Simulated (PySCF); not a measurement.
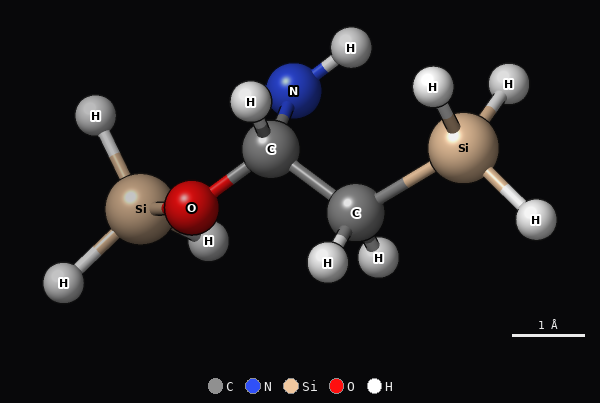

Fig. 1: The input geometry (ball-and-stick view, seen at a tilt).

# EPR calculation of C2H10NOSi2

The run: EPR calculation of C2H10NOSi2, multiplicity 2. Method and program: UKS B3LYP, IGLO-III on C N O Si, pcH-1 on H, non-relativistic, mean-field spin-orbit, GIAO (PySCF 2.14.0).

The input:
```
{"job": {"kind": "epr"}, "charge": 0, "multiplicity": 2}
C      0.011782     0.411684    -0.414482
N      0.544661     1.127215     0.686699
Si     2.652932     0.332976    -0.940550
C     -0.782078    -0.835226     0.012687
Si    -2.389017    -0.533013     0.957583
O      1.033216     0.036451    -1.287057
H     -0.681694     1.087233    -0.971485
H     -0.225803     1.410595     1.305284
H      3.357423    -0.278747    -2.103422
H      2.983644     1.786564    -0.884400
H      3.107213    -0.344750     0.309782
H     -0.117520    -1.483930     0.607778
H     -1.021654    -1.394871    -0.905866
H     -3.072483    -1.832716     1.222473
H     -3.294876     0.350154     0.159393
H     -2.120389     0.144879     2.265504
```

The first line tells a small driver script what to run in PySCF; the rest is the geometry in Å.

Run on 1 CPU thread, shared host.

Launched with:
```bash
OMP_NUM_THREADS=1 python <driver script> task.json out
```

The program's output:
```
UKS, coarse grid
  cycle   1  E = -791.18254824  |g| = 5.77e-01
  cycle   2  E = -790.91689821  |g| = 1.01e+00
  cycle   3  E = -791.29294302  |g| = 1.38e-01
  cycle   4  E = -791.29938733  |g| = 5.86e-02
  cycle   5  E = -791.30089297  |g| = 1.39e-02
  cycle   6  E = -791.30097304  |g| = 5.56e-03
  cycle   7  E = -791.30099084  |g| = 2.43e-03
  cycle   8  E = -791.30099424  |g| = 5.57e-04
UKS, final grid
  cycle   1  E = -791.30100211  |g| = 5.74e-04
  cycle   2  E = -791.30100202  |g| = 7.95e-04
  cycle   3  E = -791.30100229  |g| = 1.16e-04
  cycle   4  E = -791.30100230  |g| = 5.99e-05
  cycle   5  E = -791.30100230  |g| = 3.50e-05
  cycle   6  E = -791.30100230  |g| = 7.12e-06
E = -791.30100230 Eh   <S^2> = 0.7542 (exact 0.7500)
g shifts (ppm)      1          2          3
  rmc          -207       -207       -207
  gc             -2         44         35
  oz_so          49       1575       4529
  total        -160       1412       4357
hyperfine (MHz)  atom isotope    a_iso     a_fc   dipolar eigenvalues
    0   13C     -35.17     -35.21     -4.42      1.40      3.01
    1   14N      30.75      30.75    -41.89    -41.46     83.35
    2  29Si       2.21       2.22     -0.99      0.14      0.85
    3   13C      75.28      75.30     -6.46     -6.43     12.89
    4  29Si       2.86       2.87     -0.61      0.25      0.36
    5   17O       1.96       1.97     -0.79     -0.08      0.88
    6    1H     170.51     170.50     -7.03     -3.69     10.72
    7    1H     -57.91     -58.01    -49.83     -8.75     58.58
    8    1H      -0.46      -0.46     -0.95     -0.89      1.85
    9    1H       5.54       5.54     -2.59     -2.31      4.90
   10    1H       8.44       8.44     -2.64     -2.24      4.88
   11    1H      -5.59      -5.59     -6.24     -2.26      8.50
   12    1H       9.87       9.87     -3.97     -1.97      5.94
   13    1H       0.53       0.53     -0.88     -0.75      1.63
   14    1H      -0.04      -0.04     -1.27     -1.24      2.51
   15    1H      -0.59      -0.59     -2.12     -1.99      4.11
```

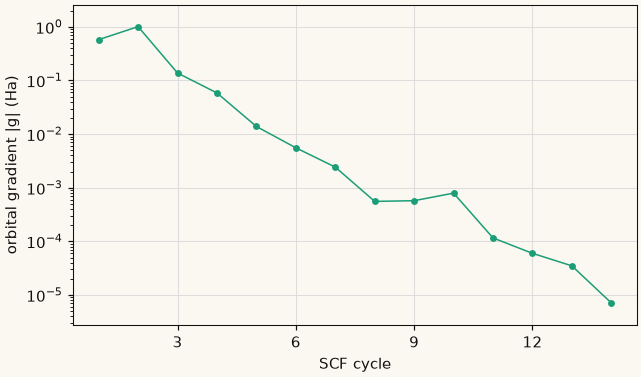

Fig. 2: Convergence of the self-consistent field: orbital gradient |g| against the SCF cycle. All cycles printed in the log are drawn one after another.

Summary:

| quantity | value |
| --- | --- |
| outcome | converged |
| total energy | −791.301002 hartree |
| ⟨S²⟩ | 0.754 |
| isotropic g | 2.0042 |
| wall time | 1.8 min |
| peak memory | 1.3 GiB |

Hardware: one thread of Arm Neoverse V1. The machine was shared with other jobs.
